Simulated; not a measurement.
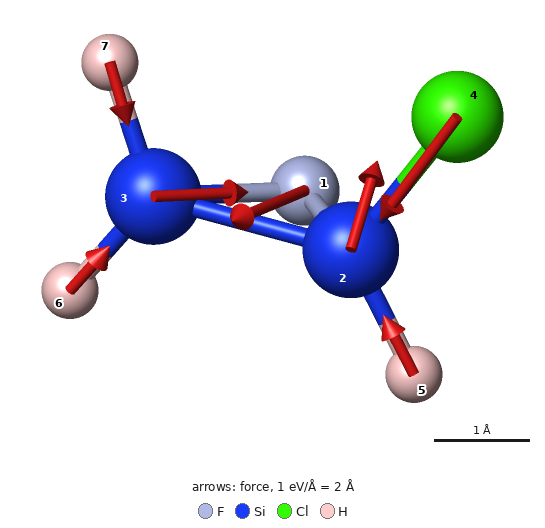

Starting geometry of Si₂H₃ClF (charge +1) with the computed forces as red arrows. A ball-and-stick model, seen at a tilt.

Level of theory: RKS PBE0-D4/def2-TZVP.

Input
```yaml
crystal:
  periodic: [false, false, false]
  atoms:
    - {symbol: F, position_ang: [0.227772, -0.013097, -1.231875]}
    - {symbol: Si, position_ang: [-1.100894, 0.220682, 0.088447]}
    - {symbol: Si, position_ang: [1.145508, -0.031640, 0.387101]}
    - {symbol: Cl, position_ang: [-2.278555, -1.407401, 0.119372]}
    - {symbol: H, position_ang: [-1.769369, 1.503676, -0.267661]}
    - {symbol: H, position_ang: [2.074476, 1.134621, 0.365986]}
    - {symbol: H, position_ang: [1.701073, -1.406839, 0.538639]}
basis:
  gaussian: {orbitals: def2-TZVP}
total_charge: 1
hamiltonian: {xc: pbe0, dispersion: d4}
relax: {f_tol: 0.005, max_steps: 200}
```

Launched with:
```bash
dft run in.yaml --threads 2 --pin off --events-out ev --progress --plain --max-ram 4352MiB
```

> What follows when this structure is relaxed?

It isn't relaxed: the largest force vector, on F1, is 0.84 eV/Å. The final displacements follow the starting forces only in part (cosine between the two patterns 0.67). The largest move after the best rigid fit is that of H5, 0.055 Å. Largest moves by element: H 0.055 Å, F 0.048 Å, Cl 0.042 Å, Si 0.024 Å. Near-neighbour distances that change, for instance: F1–Si3 1.861 → 1.803 Å, Si2–Cl4 2.010 → 1.976 Å, F1–Si2 1.888 → 1.854 Å, Si2–Si3 2.280 → 2.247 Å. After 7 geometry steps the energy has fallen by 1.32 kcal/mol. Largest force component: 0.84 eV/Å at the start, 0.0027 eV/Å at the end. The run took 32 s on 2 threads of Arm Neoverse V1, on a shared host.
